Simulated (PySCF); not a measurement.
# One shape, several levels: C6H8 (SMILES C=C1CCC1=C)

Wanted: a comparison of 6 runs (B3LYP/6-31G*, CAM-B3LYP/6-31G*, M06-2X/6-31G*, revPBE/6-31G*, wB97M-V/6-31G*, wB97X/6-31G*) of C6H8. Input form: a Python script.

The calculation is run with PySCF 2.14.0.

1 further run of the same task is left out (set aside as unsound or not needed).

### 1 Starting point

C6H8 has 14 atoms, charge 0, and is taken as a singlet. SMILES: `C=C1CCC1=C`. The C1–H7 distance was set to 1.616 Å, away from the relaxed value. At this shape a bond of the SMILES string is far longer than usual.

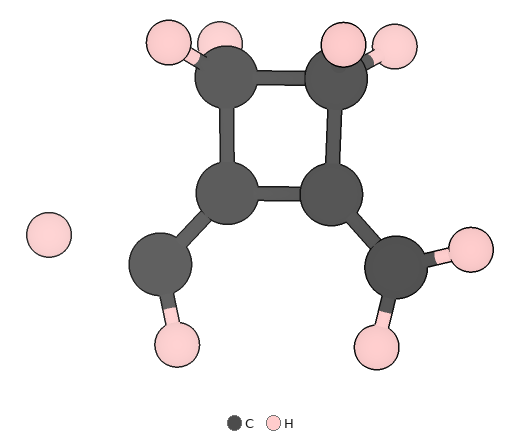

The structure, seen from a chosen angle (carbon dark grey, hydrogen pink).

### 2 The energy at B3LYP/6-31G(d) (spherical functions) (run 1)

geometry.xyz reads:

```xyz
14

C     -1.099118    -0.536279     1.237750
C     -0.327488    -0.074169     0.267410
C      1.089282    -0.363029    -0.168690
C      0.911072     0.678571    -1.295010
C     -0.497058     0.911761    -0.801160
C     -1.484998     1.700561    -1.191310
H     -0.575840    -1.661030     2.273400
H     -2.107388    -0.183429     1.372920
H      1.847772    -0.112539     0.571380
H      1.254832    -1.383769    -0.510610
H      1.562522     1.548061    -1.221690
H      0.972612     0.276631    -2.305330
H     -2.434968     1.707481    -0.684110
H     -1.378798     2.365141    -2.032800
```

run.py reads:

```python
from pyscf import gto, dft

mol = gto.M(
    atom='geometry.xyz',
    max_memory=1860,
    charge=0,
    basis='6-31g*',
    verbose=4,
)

mf = dft.RKS(mol)
mf.xc = 'b3lyp'
mf.conv_tol = 1e-10
mf.grids.level = 5
mf.kernel()
if not mf.converged:
    mf = mf.newton().run(mf.mo_coeff, mf.mo_occ)

energy = mf.e_tot
print('E = %.10f Eh' % energy)
```

Run with:

```
$ OMP_NUM_THREADS=1 python run.py
```

The log of the run:

```text
PySCF version 2.14.0

[... 84 lines left out ...]
converged SCF energy = -233.30087339718
E = -233.3008733972 Eh
```

It took 34 s on 1 thread of Arm Neoverse V2, shared host; peak memory 0.53 GiB.

### 3 A single-point energy at CAM-B3LYP/6-31G(d) (spherical functions) (run 2)

calc.py reads:

```python
from pyscf import gto, dft

system = gto.M(
    atom='''
C       -1.099118      -0.536279       1.237750
C       -0.327488      -0.074169       0.267410
C        1.089282      -0.363029      -0.168690
C        0.911072       0.678571      -1.295010
C       -0.497058       0.911761      -0.801160
C       -1.484998       1.700561      -1.191310
H       -0.575840      -1.661030       2.273400
H       -2.107388      -0.183429       1.372920
H        1.847772      -0.112539       0.571380
H        1.254832      -1.383769      -0.510610
H        1.562522       1.548061      -1.221690
H        0.972612       0.276631      -2.305330
H       -2.434968       1.707481      -0.684110
H       -1.378798       2.365141      -2.032800
''',
    spin=0,
    max_memory=1860,
    verbose=3,
    basis='6-31g*',
)

mf = dft.RKS(system)
mf.xc = 'cam-b3lyp'
mf.conv_tol = 1e-10
mf.grids.level = 5
mf.kernel()
if not mf.converged:
    mf = mf.newton().run(mf.mo_coeff, mf.mo_occ)

etot = mf.e_tot
print(f'total energy: {etot:.8f} hartree')
```

Run with:

```
$ OMP_NUM_THREADS=1 python calc.py
```

The log of the run:

```text
converged SCF energy = -233.150131530693
total energy: -233.15013153 hartree
```

Wall time 52 s (1 thread of Arm Neoverse V2, shared host); peak memory 0.53 GiB.

Runs 3 to 5 aren't shown in full; the table further down has their settings and results.

### 4 A single-point energy at wB97X/6-31G(d) (spherical functions) (run 6)

run.py reads:

```python
from pyscf import gto, dft

mol = gto.M(
    atom='''
C     -2.077032    -1.013420     2.339009
C     -0.618863    -0.140159     0.505332
C      2.058445    -0.686025    -0.318778
C      1.721677     1.282313    -2.447214
C     -0.939303     1.722979    -1.513973
C     -2.806240     3.213595    -2.251250
H     -1.088180    -3.138892     4.296103
H     -3.982386    -0.346631     2.594443
H      3.491783    -0.212668     1.079752
H      2.371289    -2.614944    -0.964913
H      2.952739     2.925411    -2.308660
H      1.837970     0.522757    -4.356442
H     -4.601423     3.226671    -1.292781
H     -2.605551     4.469469    -3.841435
''',
    max_memory=1860,
    verbose=3,
    unit='bohr',
    charge=0,
    basis='6-31g*',
)

mf = dft.RKS(mol)
mf.xc = 'wb97x'
mf.grids.level = 5
mf.conv_tol = 1e-10
mf.kernel()
if not mf.converged:
    mf = mf.newton().run(mf.mo_coeff, mf.mo_occ)

e_final = mf.e_tot
print('Final energy', e_final)
```

Run with:

```
$ OMP_NUM_THREADS=1 python run.py
```

The log of the run:

```text
converged SCF energy = -233.231345457026
Final energy -233.23134545702632
```

It took 51 s on 1 thread of Arm Neoverse V2, shared host; peak memory 0.53 GiB.

### 5 All runs side by side

```tsv
run	level	nlc grid	energy (Eh)	dipole moment (D)	HOMO energy (eV)	LUMO energy (eV)	wall time
1	B3LYP/6-31G* (spherical functions)	–	-233.300873	0.79	-6.15	-0.86	34 s
2	CAM-B3LYP/6-31G* (spherical functions)	–	-233.150132	0.74	-7.62	0.50	52 s
3	M06-2X/6-31G* (spherical functions)	–	-233.178720	0.68	-7.53	0.17	69 s
4	revPBE/6-31G* (spherical functions)	–	-233.236938	0.81	-5.28	-1.54	37 s
5	wB97M-V/6-31G* (spherical functions)	1	-233.177796	0.72	-8.51	1.45	3.3 min
6	wB97X/6-31G* (spherical functions)	–	-233.231345	0.74	-8.66	1.46	51 s
```

### 6 What came out

| quantity | value |
| --- | --- |
| run 6: total energy | -233.23135 Eh |
| run 6: dipole moment | 0.74 D |
| run 6: HOMO energy | -8.66 eV |
| run 6: LUMO energy | 1.46 eV |
| run 6: HOMO–LUMO gap | 10.12 eV |

What this shows: The dipole moment (its size) runs from 0.68 D (M06-2X/6-31G*) to 0.81 D (revPBE/6-31G*). The HOMO–LUMO gap runs from 3.74 eV (revPBE/6-31G*) to 10.12 eV (wB97X/6-31G*). Totals of different functionals can't be ranked against each other. All runs together took 7.4 min, the longest 3.3 min.
